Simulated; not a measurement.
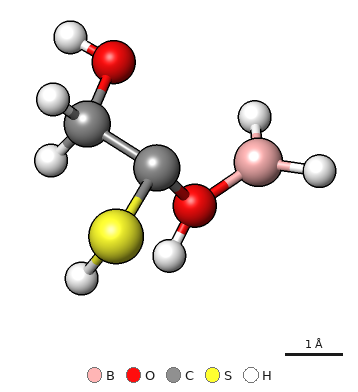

C$_{2}$H$_{7}$BO$_{2}$S, before the relaxation. Style: ball-and-stick. Shown at a tilt.

The run was meant to prepare an end point of a later path (hydrogen shift) calculation, from a guessed geometry; whether the relaxed structure still is that end point isn't judged here.

Theory: UKS CAM-B3LYP-D4/STO-3G.

The input:
```yaml
crystal:
  periodic: [false, false, false]
  atoms:
    - { symbol: B, position_ang: [-1.9889, -0.3314, 0.5985] }
    - { symbol: O, position_ang: [-1.0241, -0.7399, -0.3828] }
    - { symbol: C, position_ang: [-0.12, 0.2965, -0.6617] }
    - { symbol: S, position_ang: [0.4286, 0.2271, -2.4175] }
    - { symbol: C, position_ang: [1.1806, 0.0945, 0.1775] }
    - { symbol: O, position_ang: [0.8909, 0.3305, 1.5478] }
    - { symbol: H, position_ang: [-3.0076, 0.2208, 0.2083] }
    - { symbol: H, position_ang: [-1.8332, -0.4426, 1.7368] }
    - { symbol: H, position_ang: [-0.78601, -1.40185, -1.07939] }
    - { symbol: H, position_ang: [0.7459, -1.1346, -2.3293] }
    - { symbol: H, position_ang: [1.9447, 0.8294, -0.112] }
    - { symbol: H, position_ang: [1.5897, -0.9224, 0.0684] }
    - { symbol: H, position_ang: [1.6925, 0.1915, 2.0225] }
magnetization:
  spin_polarized: true
basis:
  gaussian: { orbitals: STO-3G }
hamiltonian:
  xc: cam_b3lyp
  dispersion: d4
relax:
  f_tol: 0.02
  max_steps: 50
```

Command:
```bash
dft run input.yaml --threads 1 --pin off --max-ram 2048MiB --backend cpu --events-out ev --progress --plain --runs-dir out
```

### What does the optimiser find from here?

The largest move after the best rigid fit is that of H8, 0.85 Å. Largest moves by element: H 0.85 Å, O 0.75 Å, S 0.66 Å, B 0.61 Å, C 0.42 Å. Near-neighbour distances that change, for instance: B1–S4 3.905 → 2.919 Å, B1–C3 2.340 → 1.576 Å, B1–O2 1.436 → 1.598 Å, O2–C3 1.403 → 1.557 Å. New bonds form: B1–C3 (2.34 → 1.58 Å). Among the angles between lasting bonds that change: B1–O2–C3 111.0° → 59.9°, B1–O2–H9 146.4° → 106.7°, O2–B1–H8 123.8° → 111.6°. Among other motions, torsion angles change about C3–S4 by about 40°, C3–C5 by about 20°. Over 15 accepted moves (17 points after the start) the energy falls by 5.214 eV. The largest force component goes from 5.4 to 0.0058 eV/Å. The line search rejected the trial steps at points 9, 13 of the run, counted from 0.

Final geometry:

```xyz
13

B    -1.6258    0.0489    0.2892
O    -0.9253   -1.3635    0.0289
C    -0.2468   -0.0522   -0.4663
S    -0.1793    0.0343   -2.2458
C     1.1142    0.0903    0.2634
O     0.9170   -0.2241    1.6749
H    -2.5931    0.1807   -0.3505
H    -1.6371    0.3199    1.4214
H    -1.3480   -1.7502   -0.8180
H     1.0448   -0.5434   -2.3631
H     1.4642    1.1344    0.1036
H     1.8694   -0.5829   -0.2063
H     1.8589   -0.0747    2.0457
```

After the run, drawn alike:

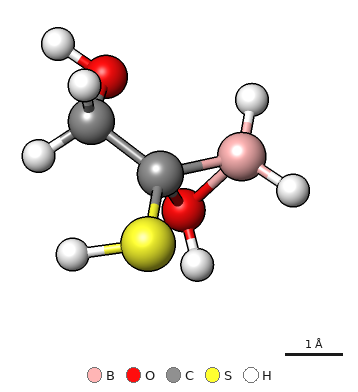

Limits of the set-up: STO-3G is a minimal basis, so the numbers are rough.

Time and hardware: the CAM-B3LYP-D4/STO-3G relaxation behind this (13 atoms in its input) took 1.7 min of wall time on one thread of Arm Neoverse V2. The host was shared, and the program was a development build.
